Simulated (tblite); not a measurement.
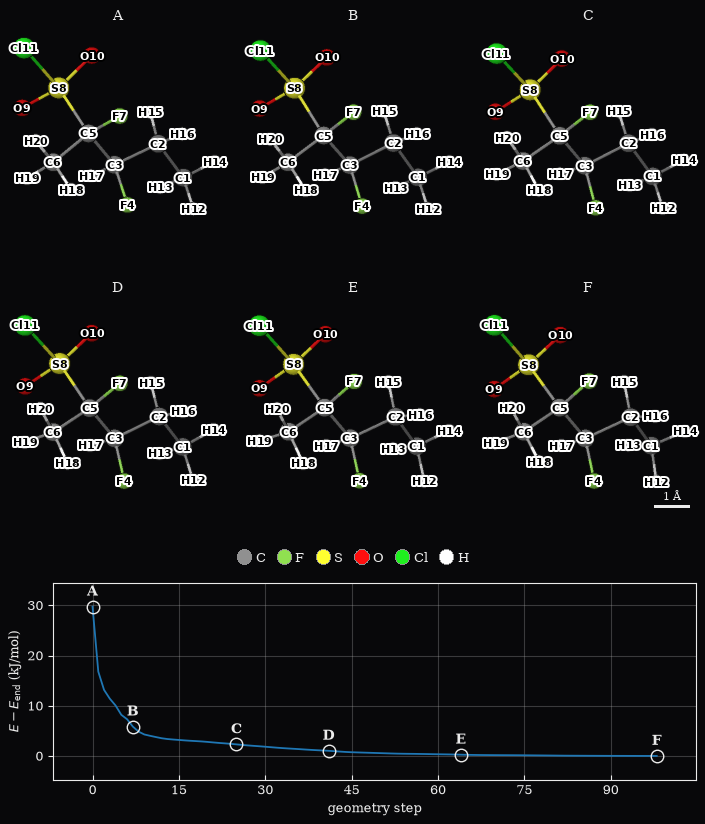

Frames of a relaxation of C5H9ClF2O2S, marked on the history of the run. Style: ball-and-stick. Shown from a free direction.

Theory: GFN2-xTB geometry optimisation, gas phase (tblite). 

**Describe the path.**

The largest move after the best rigid fit is that of H13, 0.43 Å. Largest moves by element: H 0.43 Å, O 0.32 Å, F 0.23 Å, Cl 0.22 Å, S 0.18 Å, C 0.16 Å. Near-neighbour distances that change, for instance: C5–S8 1.801 → 1.853 Å, S8–Cl11 2.065 → 2.018 Å, C5–C6 1.539 → 1.503 Å, S8–O10 1.449 → 1.424 Å. Bond angles that change, for instance: F7–C5–S8 112.0° → 103.9°, C6–C5–F7 106.1° → 112.0°, C3–C5–C6 110.4° → 115.8°. The energy falls by 29.7 kJ/mol in 98 geometry steps. From step 0 to 7: F7 moves most (0.13 Å), energy −23.9 kJ/mol. From step 7 to 25: O and Cl atoms move most (0.10 Å), energy −3.54 kJ/mol. From step 25 to 41: H atoms move most (0.16 Å), energy −1.28 kJ/mol. From step 41 to 64: H13 moves most (0.14 Å), energy −0.77 kJ/mol. From step 64 to 98: H13 moves most (0.12 Å), energy −0.25 kJ/mol.

```tsv
step	E − E(0), kJ/mol
0	0.00
1	-12.94
2	-16.58
3	-18.33
4	-19.69
5	-21.55
6	-22.42
7	-23.89
8	-24.89
9	-25.46
10	-25.72
15	-26.55
19	-26.85
24	-27.32
29	-27.81
33	-28.17
38	-28.53
42	-28.79
47	-29.07
52	-29.24
56	-29.32
61	-29.41
66	-29.53
70	-29.57
75	-29.60
79	-29.64
84	-29.69
89	-29.71
93	-29.72
98	-29.73
```

Timing: the GFN2-xTB geometry optimisation behind this (20 atoms in its input) needed 0.86 s of wall time on one thread of Arm Neoverse V2, with a peak memory of 0.18 GiB. The host was shared with other jobs, which can slow a run.
